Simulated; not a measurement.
# Single-point calculation, with input and output: Mg

- system: Mg (P6₃/mmc, 2 atoms in the cell)
- method: DFT, r2SCAN, PAW with the program's default frozen-core files, scalar-relativistic, no spin polarisation

It belongs to a series of runs on one base structure; here: PAW files.

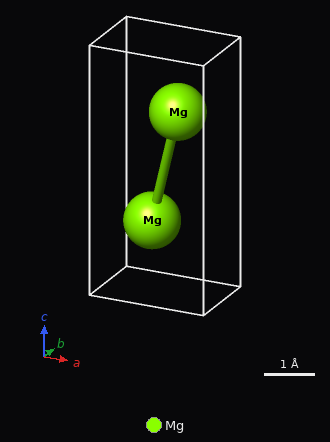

*The input geometry (ball-and-stick view of the cell of the calculation, seen slightly off an axis).*

Near neighbours in the crystal (not all of them lie inside the picture): Mg has 12 Mg at 3.16 to 3.18 Å.

**Input**
```yaml
crystal:
  lattice:
    - [3.1828587072, 0.0, 0.0]
    - [-1.5914293536, 2.7564364971, 0.0]
    - [0.0, 0.0, 5.1434506468]
  atoms:
    - { symbol: Mg, position: [0.3333333333, 0.6666666667, 0.25] }
    - { symbol: Mg, position: [0.6666666667, 0.3333333333, 0.75] }
kpoints:
  mp_grid: { grid: [18, 18, 10] }
scf:
  occupations: { method: fermi_dirac, width: 0.05 }
hamiltonian:
  xc: r2scan
  pseudopotentials: { kind: paw }
output:
  forces: true
  stress: true
  eigenvalues: true
  write_density: true
  write_potential: true
  elf: true
  volumetric_format: npy
```

Launched with:
```bash
dft run input.yaml --threads 1 --pin off --max-ram 3072MiB --backend cpu --events-out ev --progress --plain --runs-dir out
```

**What the program printed**
```
Engine: dft, x86_64-unknown-linux-gnu
Pseudopotentials: kind: paw
Pseudopotential: Mg, paw, valence charge 10, recommended cutoff 500 eV (meta_gga), Mg.paw
Functional definition: r2SCAN
  parameter k0 = 0.174
  parameter k1 = 0.065
  parameter a1 = 4.9479
  exchange = r2scan_x(k0 = k0, k1 = k1, a1 = a1)
  correlation = r2scan_c
Crystal: 2 atoms, lattice volume = 45.125 Å³
Basis set: ecut = 500 eV, 1105 PW (Γ), exchange–correlation on 96×96×160 points (64 copies of the dense FFT grid, shifted against one another)
Bands: 14, of which v1, the nominal top of the filled ones, is band 10 counted from 1 (9 counted from 0)
Symmetry: 24 space group operations
Space group: P63/mmc (ITA 194), of the structure as read, at distance tolerance 3.6e-5 Å
k-points: 222 of 3240
Non-local potential: Mg, projectors of the file, l = 0: 3, l = 1: 2, l = 2: 1
PAW form: soft (Blöchl's): semilocal exchange-correlation on the pseudo side does not see the compensation charge
PAW frozen core: Mg, regenerated for the run's functional (the file was generated under x = pbe(κ = 0.804, μ = 0.2195149727645171), c = pbe(β = 0.06672455060314922))
PAW one-centre angular grid: Mg, 302 points (default); XC on 224 Gauss nodes
Initial density: superposition of atomic densities (neutral atoms: chi_scale 0, normalization atom), corrected by the library's trained network
Initial wavefunctions: pseudopotential atomic-orbital guess
Functional: x = r2scan, c = r2scan; τ floored in thin density (d = 2e-4 eV/Å³)
SCF iter   1: F=—  HF=-3852.807572 eV  |F-HF|=—  |Δ(HF+E_count)|=         —  Δρ=7.49e-3  dr2=8.18e-3  dr2_τ=6.52e-4  ethr=1.77e-3  ⟨swp⟩=5.5  Hψ=16958  notcnv=0
preconditioner: auto → none  [metal: Δε(μ)=0.013 eV  Ē_g=7.481 eV  σ=0.050 eV  W_gap=0.06  n_scr=8 (ndim 8)  ℏωp=11.1 eV  f_vac=0.000  D(μ)=0.72/eV (n_scr^D=2)  sad-step TF]
SCF iter   2: F=—  HF=-3852.815471 eV  |F-HF|=—  |Δ(HF+E_count)|=   7.90e-3  Δρ=3.12e-3  dr2=2.00e-3  dr2_τ=5.83e-5  ethr=4.09e-5  ⟨swp⟩=2.0  Hψ=7992  notcnv=0
SCF iter   3: F=—  HF=-3852.816080 eV  |F-HF|=—  |Δ(HF+E_count)|=   6.10e-4  Δρ=6.65e-4  dr2=1.29e-4  dr2_τ=4.13e-6  ethr=9.98e-6  ⟨swp⟩=2.6  Hψ=6007  notcnv=0
SCF iter   4: F=—  HF=-3852.816157 eV  |F-HF|=—  |Δ(HF+E_count)|=   7.65e-5  Δρ=4.43e-5  dr2=7.48e-7  dr2_τ=2.81e-8  ethr=6.47e-7  ⟨swp⟩=1.8  Hψ=3574  notcnv=0
SCF iter   5: F=—  HF=-3852.816158 eV  |F-HF|=—  |Δ(HF+E_count)|=   1.00e-6  Δρ=5.86e-6  dr2=1.18e-8  dr2_τ=6.01e-10  ethr=3.74e-9  ⟨swp⟩=2.9  Hψ=5290  notcnv=0
SCF iter   6: F=-3852.816158 eV  HF=-3852.816158 eV  |F-HF|=1.14e-11  |Δ(HF+E_count)|=   1.18e-8  Δρ=4.15e-7  dr2=1.03e-10  dr2_τ=3.75e-12  ethr=5.88e-11  ⟨swp⟩=5.0  Hψ=17436  notcnv=0
the search or the solves at the SCF's close seem to have found levels that the self-consistency loop had missed (the run counts 1). By its estimate they hold under 1e-12 electrons; where the run keeps them, the occupations were computed again with them
SCF 1 converged in 6 iterations: F = -3852.816158 eV  dr2 = 1.03e-10
  greatest PAW one-centre occupation: 1.000 electrons in one spin orbital (limit 2), on the Mg atom at site 1 (counted from 0), in its partial waves of l = 0
```

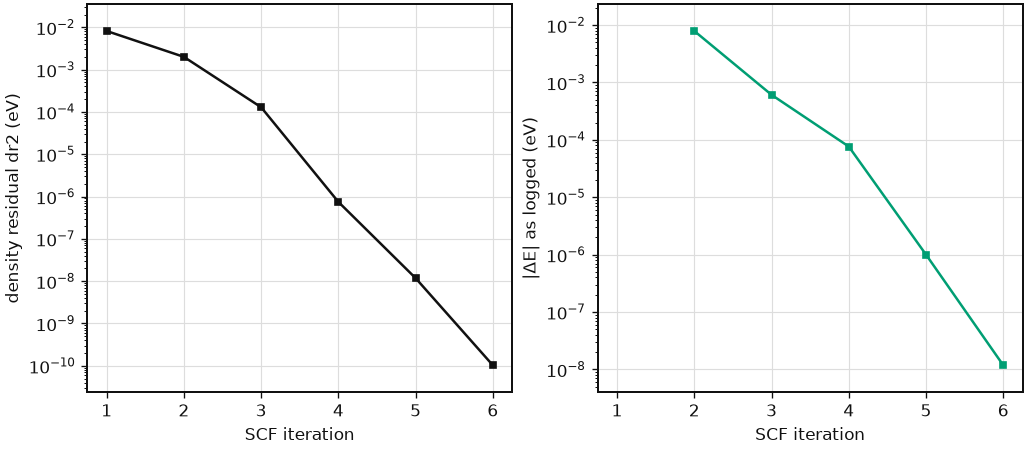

*Convergence of the self-consistent field: density residual dr2 and size of the energy change against the SCF iteration.*

The residual falls at every step.

```
SCF converged after 6 iterations
Free energy (F): -3852.816158 eV
Harris-Foulkes:  -3852.816158 eV  (|F-HF|=1.14e-11)
Internal energy: -3852.810303 eV  (E = F + TS)
E sigma→0 (E₀):  -3852.813230 eV
Entropy (-TS):   -0.005855 eV (-2.927 meV/atom)
Fermi energy:    5.809602 eV
--- Per-component energies (eV) ---
  E_band       = -740.339357
  E_kinetic    = 148.785750
  E_local      = -3229.844437  (includes V_loc(G=0)·N_el)
  E_nonlocal   = 191.733798
  E_hartree    = 1153.667030
  E_xc         = -52.861578
  E_vxc        = -76.735439  (∫ρ·V_xc dr)
  E_paw        = -592.483313  (= ΣΔE_a)
  E_vpaw       = -86.613228  (= ΣTr[D̂ρ^β])
  E_aug_tail   = -0.000003  (compensation charges beyond the density's cutoff)
  E_vtau       = 5.000007  (kinetic-family band-sum trace: ∫τ·v_τ [+ j·A + Jᵃ·Aᵃ] dr)
  E_ewald      = -1471.755133
  E_core_change = -0.052416  (= ΣΔE_core)
  E_smearing   = -0.005855  (= −TS)
  E_closure    = -0.000000  (closes the sum)
  Σ components = -3852.816158   (vs F -3852.816158, Δ=0.00e0)
--- Forces (eV/Å), atoms counted from 1 ---
  atom   1  Mg    -0.00000000    -0.00000000     0.00000000
  atom   2  Mg     0.00000000     0.00000000    -0.00000000
  max |Σ_I F_I| component: 4.63e-18 eV/Å
--- Stress (GPa, compression-positive) ---
        0.026108      -0.000000       0.000000
       -0.000000       0.026108       0.000000
        0.000000       0.000000      -0.011605
  P = ⅓ Tr σ = 0.0135 GPa (0.135 kbar)
--- Band table (eV; the first three rows and the last of 222) ---
  k-point 0: bands = ["-73.1630", "-73.1596", "-38.2798", "-38.2473", "-38.2473", "-38.2422", "-38.2417", "-38.2417", "-1.6577", "3.9052", "4.6653", "17.5331", "17.5331", "17.7417"]
  k-point 1: bands = ["-73.1629", "-73.1597", "-38.2789", "-38.2472", "-38.2472", "-38.2432", "-38.2418", "-38.2418", "-1.5967", "3.1215", "5.5537", "17.5789", "17.5789", "17.7789"]
  k-point 2: bands = ["-73.1627", "-73.1600", "-38.2763", "-38.2468", "-38.2468", "-38.2459", "-38.2422", "-38.2422", "-1.4139", "2.1556", "6.8336", "16.4653", "17.7125", "17.7125"]
  k-point 221: bands = ["-73.1590", "-73.1590", "-38.2713", "-38.2713", "-38.2631", "-38.2631", "-38.2491", "-38.2491", "5.9616", "5.9616", "6.4010", "6.4010", "7.7120", "7.7120"]
```

**File rho_z.tsv**
```
# z_ang	rho[e/angstrom^3]
# format = dft-planar-average/11
# lattice	3.182858707	0.000000000	0.000000000
# lattice	-1.591429354	2.756436497	0.000000000
# lattice	0.000000000	0.000000000	5.143450647
# sites	2
# site	12	0.000000000	1.837624331	1.285862662
# site	12	1.591429354	0.918812166	3.857587985
0.000000	9.516135e-2
0.128586	9.538997e-2
0.257173	9.629685e-2
0.385759	9.918447e-2
0.514345	1.075540e-1
0.642931	1.391003e-1
0.771518	2.514168e-1
0.900104	5.216941e-1
1.028690	9.451080e-1
1.157276	1.360684e0
1.285863	1.536193e0
1.414449	1.360684e0
1.543035	9.451080e-1
1.671621	5.216941e-1
1.800208	2.514168e-1
1.928794	1.391003e-1
2.057380	1.075540e-1
2.185967	9.918447e-2
2.314553	9.629685e-2
2.443139	9.538997e-2
2.571725	9.516135e-2
2.700312	9.538997e-2
2.828898	9.629685e-2
2.957484	9.918447e-2
3.086070	1.075540e-1
3.214657	1.391003e-1
3.343243	2.514168e-1
3.471829	5.216941e-1
3.600415	9.451080e-1
3.729002	1.360684e0
3.857588	1.536193e0
3.986174	1.360684e0
4.114761	9.451080e-1
4.243347	5.216941e-1
4.371933	2.514168e-1
4.500519	1.391003e-1
4.629106	1.075540e-1
4.757692	9.918447e-2
4.886278	9.629685e-2
5.014864	9.538997e-2
```

**File v_z.tsv**
```
# z_ang	v_es[eV]	v_tot[eV]
# format = dft-planar-average/11
# xc	r2scan
# density_cutoff_ev	2000
# datasets	Mg=:simpson_from_first_knot:soft:shift=0
# lattice	3.182858707	0.000000000	0.000000000
# lattice	-1.591429354	2.756436497	0.000000000
# lattice	0.000000000	0.000000000	5.143450647
# sites	2
# site	12	0.000000000	1.837624331	1.285862662
# site	12	1.591429354	0.918812166	3.857587985
0.000000	6.665660e0	-1.708451e0
0.128586	6.522333e0	-1.879149e0
0.257173	6.091930e0	-2.213683e0
0.385759	5.397329e0	-2.877691e0
0.514345	4.394043e0	-3.863330e0
0.642931	2.910172e0	-5.465541e0
0.771518	8.466401e-1	-7.934087e0
0.900104	-1.599075e0	-1.083762e1
1.028690	-3.942634e0	-1.354843e1
1.157276	-5.625379e0	-1.536688e1
1.285863	-6.235304e0	-1.602670e1
1.414449	-5.625379e0	-1.536688e1
1.543035	-3.942634e0	-1.354843e1
1.671621	-1.599075e0	-1.083762e1
1.800208	8.466401e-1	-7.934087e0
1.928794	2.910172e0	-5.465541e0
2.057380	4.394043e0	-3.863330e0
2.185967	5.397329e0	-2.877691e0
2.314553	6.091930e0	-2.213683e0
2.443139	6.522333e0	-1.879149e0
2.571725	6.665660e0	-1.708451e0
2.700312	6.522333e0	-1.879149e0
2.828898	6.091930e0	-2.213683e0
2.957484	5.397329e0	-2.877691e0
3.086070	4.394043e0	-3.863330e0
3.214657	2.910172e0	-5.465541e0
3.343243	8.466401e-1	-7.934087e0
3.471829	-1.599075e0	-1.083762e1
3.600415	-3.942634e0	-1.354843e1
3.729002	-5.625379e0	-1.536688e1
3.857588	-6.235304e0	-1.602670e1
3.986174	-5.625379e0	-1.536688e1
4.114761	-3.942634e0	-1.354843e1
4.243347	-1.599075e0	-1.083762e1
4.371933	8.466401e-1	-7.934087e0
4.500519	2.910172e0	-5.465541e0
4.629106	4.394043e0	-3.863330e0
4.757692	5.397329e0	-2.877691e0
4.886278	6.091930e0	-2.213683e0
5.014864	6.522333e0	-1.879149e0
```

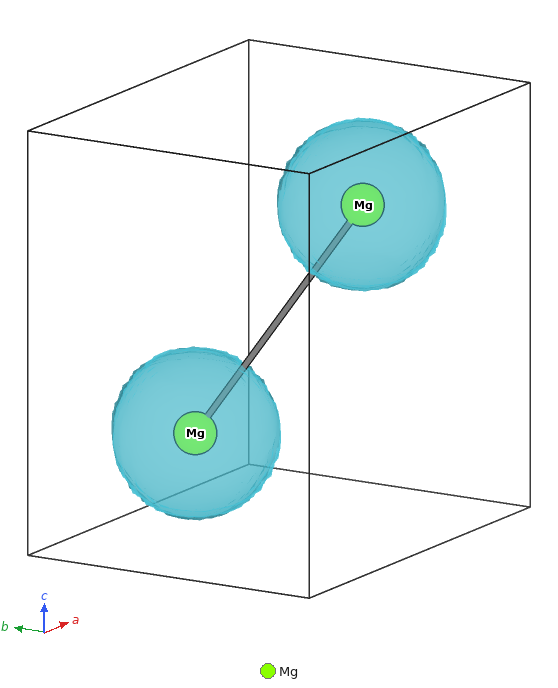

*Isosurface of the valence pseudo-density at 0.15 e/Å³ (cyan), seen at an oblique angle. Sticks mark near contacts. The outline is the cell set on symmetry axes.*

At this value the density breaks into separate islands; it holds about 80 % of the electrons treated as valence (semicore included). It is pinched off along the Mg–Mg (3.16 Å) contacts. On the grid the lowest density along these lines, outside the cores, is 0.1 e/Å³ (Mg–Mg, 3.16 Å). The fields are those of the smooth PAW valence density.

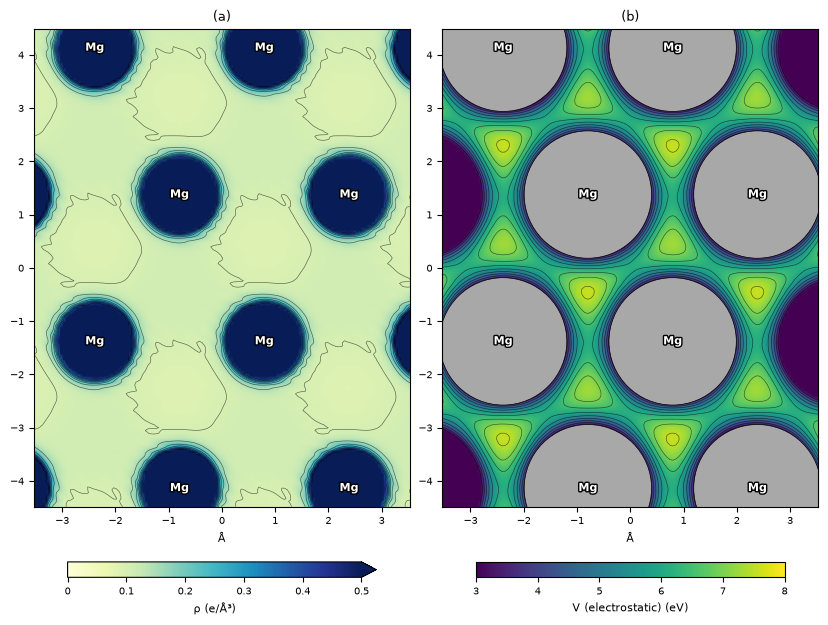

*(a) valence pseudo-density; (b) electrostatic potential (local pseudopotential plus Hartree) felt by an electron on the (001) plane of the conventional cell. Grey discs, where drawn, cover atomic cores.*

The plane passes through Mg nuclei. Mg–Mg (3.18 Å): ρ at the midpoint is about 0.1 e/Å³. Away from the nuclei the density in this plane falls to 0.09 e/Å³ at its lowest. Outside the cores the potential energy rises away from the atoms and is highest about 1.8 Å from the nearest atoms; outside the discs it spans about 4 eV, and its zero is arbitrary.

**Summary**

| quantity | value |
| --- | --- |
| outcome | converged |
| space group (tolerance 0.01 Å) | P6₃/mmc (194) |
| electrons treated | 20 |
| free energy | −3852.8162 eV |
| Fermi energy | 5.810 eV |
| pressure | 0.01 GPa |
| largest force (length of the vector) | under 0.001 eV/Å |
| hardware | 1 thread of Intel Xeon (Granite Rapids), 192 GiB of memory available, shared host |
| wall time | 8.3 s |
| peak memory | 0.55 GiB |
